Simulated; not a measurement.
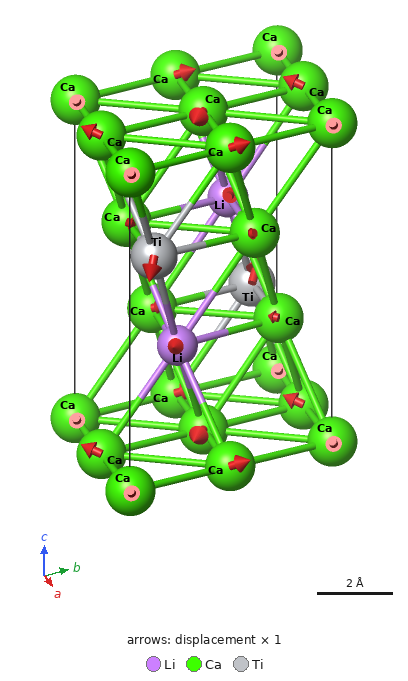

A relaxation of a crystal of LiCa4Ti (a generated structure, set up in P1) (coarse preliminary run). The starting structure is drawn; red arrows show the displacements (the part carried along by the change of the cell is left out), at their true length.

A ball-and-stick model of the cell of the calculation, seen slightly off an axis.

Case: elements placed on the fcc lattice with unlike neighbours.

These are results of DFT PBE, scalar-relativistic, plane waves, PAW, not measurements.

Input
```yaml
crystal:
  lattice:
    - [-5.16348514, -5.16348514, 0.0]
    - [0.0, 5.16348514, 5.16348514]
    - [-5.16348514, 5.16348514, -5.16348514]
  atoms:
    - { symbol: Li, position: [0.6606768936, 0.328540017, 0.3284119265] }
    - { symbol: Li, position: [0.3334473412, 0.6677070197, 0.6665889643] }
    - { symbol: Ca, position: [0.4984795338, 0.9969495101, 0.0016508313] }
    - { symbol: Ca, position: [0.0044234877, 0.0025558225, 0.0003296464] }
    - { symbol: Ca, position: [0.3339949007, 0.1652371844, 0.667068318] }
    - { symbol: Ca, position: [0.1671882458, 0.3379190016, 0.3311378568] }
    - { symbol: Ca, position: [0.4978954076, 0.5013825973, 0.0002438683] }
    - { symbol: Ca, position: [0.0016744535, 0.4976727381, 0.0008128908] }
    - { symbol: Ca, position: [0.8274326037, 0.6663799, 0.667589446] }
    - { symbol: Ca, position: [0.6613199894, 0.8297536598, 0.3367570721] }
    - { symbol: Ti, position: [0.831991951, 0.167087573, 0.6731083121] }
    - { symbol: Ti, position: [0.1642009296, 0.8323493753, 0.3321762461] }
  symmetry: { detect: false }
basis:
  ecutwfc: 420
kpoints:
  mp_grid: { grid: [2, 2, 2], shift: [0.5, 0.5, 0.5] }
hamiltonian:
  xc: pbe
scf:
  occupations: { method: gaussian, width: 0.1 }
  lower_state_search: "off"
output:
  forces: true
  stress: true
  eigenvalues: true
relax:
  adjacent_minimum: "off"
  f_tol: 0.04
  max_steps: 50
  cell: { stress_tol: 0.3 }
```

Run as
```bash
dft run input.yaml --threads 4 --pin off --max-ram 9216MiB --backend cpu --events-out ev --progress --plain --runs-dir out
```

Q: What happened in the run?

A: The atom that moves furthest relative to the cell is Ti12 (0.91 Å along [−1 1 1]). By element the largest moves are Ti 0.91 Å, Ca 0.87 Å, Li 0.51 Å. The volume changes by −2.5 %, with a = b 7.302 → 6.912 Å (−5.3 %), c 8.943 → 8.858 Å (−1.0 %), α 90.0° → 102.7°, β 90.0° → 77.3°, γ 120.0° → 91.7°. Some distances before and after: Ti11–Ti12 5.204 → 2.105 Å, Ca4–Ca7 6.358 → 3.684 Å, Ca3–Ca8 3.665 → 6.014 Å, Li1–Ca4 5.153 → 3.303 Å. New bonds form, among them: Ti11–Ti12 (5.20 → 2.10 Å). The space group (tolerance 0.01 Å) goes from P1 (No. 1) to Cm (No. 8). Over 26 accepted moves (31 points after the start) the energy falls by 159 meV per atom. Largest force component: 0.46 eV/Å at the start, 0.035 eV/Å at the end. The pressure goes from −0.67 to 0.04 GPa. The line search rejected the trial steps at points 12, 17, 26 of the run. The SCF was repeated twice at an unchanged geometry on a basis and grid sized afresh for the cell, which shifted the energy by 10.9 meV per atom at most.

Limits of the set-up: the k-point mesh is coarse for a cell with partly filled bands.

Time and hardware: the PBE cell relaxation behind this (12 atoms in its input) needed 2.5 min (wall time) on 4 threads of Arm Neoverse V1, with a peak memory of 0.88 GiB. The host was shared, so the time is rough. The program was a development build.
